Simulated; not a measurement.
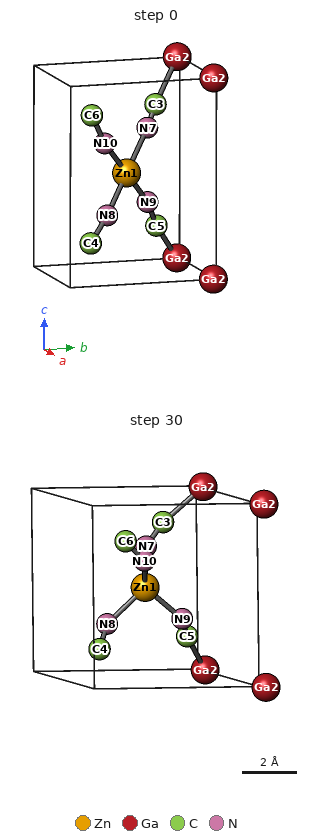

The structure of crystalline ZnGaC$_{4}$N$_{4}$ (a generated structure, set up in P1) (coarse preliminary run) before (top) and after (bottom) a relaxation, at one scale.

The picture is a ball-and-stick view of the cell of the calculation, reduced to other axes, seen slightly off an axis. Lengths and directions refer to the drawn axes.

Method: DFT PBE, scalar-relativistic, plane waves, PAW. (plane-wave cutoff 420 eV; k-point mesh 4 × 4 × 4; occupations gaussian; smearing width 0.2 eV; no spin polarisation; cell and atoms relaxed; force threshold 0.025 eV/Å; at most 60 steps)

Summarise the run.

The run was cut off at its time limit before the relaxation converged, so the last structure is only a point on the way. Over 24 accepted moves (30 points after the start) the energy falls by 8.290 eV per cell of the calculation. The largest force component goes from 25 to 0.025 eV/Å. Pressure: −2.73 GPa at the start and 0.14 GPa at the end. The line search rejected the trial steps at points 10, 13, 19, 27 of the run. At 2 points the geometry stayed and the basis and grid were re-selected for the new cell (energy shift of 69.3 meV per cell of the calculation at most each time). The atom that moves furthest relative to the cell is N8 (0.92 Å roughly along [−1 −1 0]). Largest moves by element: N 0.92 Å, C 0.69 Å, Ga 0.43 Å, Zn 0.08 Å. The drawn cell changes as follows: a 5.481 → 5.957 Å (+8.7 %), b 5.494 → 6.108 Å (+11.2 %), c 7.558 → 6.933 Å (−8.3 %), α 88.1° → 90.2°, β 89.5° → 85.9°, γ 85.4° → 69.7°; the volume changes by +4.1 %. Near-neighbour distances that change, for instance: C6–N10 1.472 → 1.172 Å, Ga2–C6 1.869 → 2.123 Å, Ga2–C3 2.211 → 2.003 Å, C4–N8 1.361 → 1.168 Å. Bond angles that change, for instance: C3–Ga2–C4 176.8° → 124.3°, N7–Zn1–N8 178.3° → 130.8°, Zn1–N8–C4 174.7° → 144.8°. The space group stays P1 (No. 1). The run took 9.7 min on 1 thread of Intel(R) Xeon(R) 6975P-C (Granite Rapids) (shared host), peak memory 0.68 GiB.
